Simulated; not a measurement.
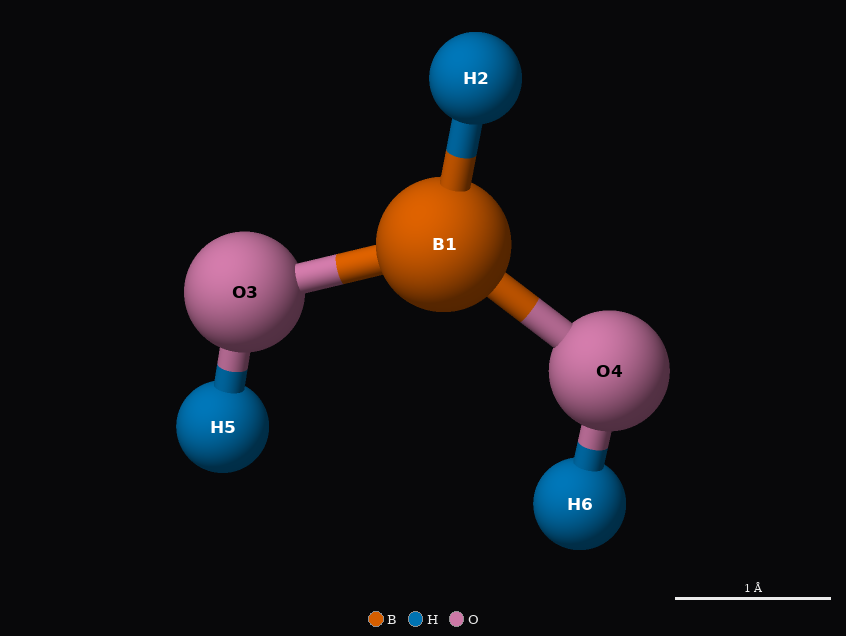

Orthographic view with a scale bar. The geometry was computed by an optimisation with PBE0-D4/def2-TZVP.

Give an XYZ file in the frame of the picture: x to the right, y up, z towards the viewer, origin at the mean of the atomic positions.

```xyz
6
BH3O2
B    0.09   0.48   0.21
H    0.30   1.56   0.69
O   -1.20   0.18  -0.10
O    1.16  -0.33   0.03
H   -1.34  -0.69  -0.48
H    0.97  -1.19  -0.36
```

Cost: the PBE0-D4/def2-TZVP relaxation behind this (6 atoms in its input) took 16 s (wall time) on 4 threads of AMD EPYC. The host was shared, and the program was a development build.
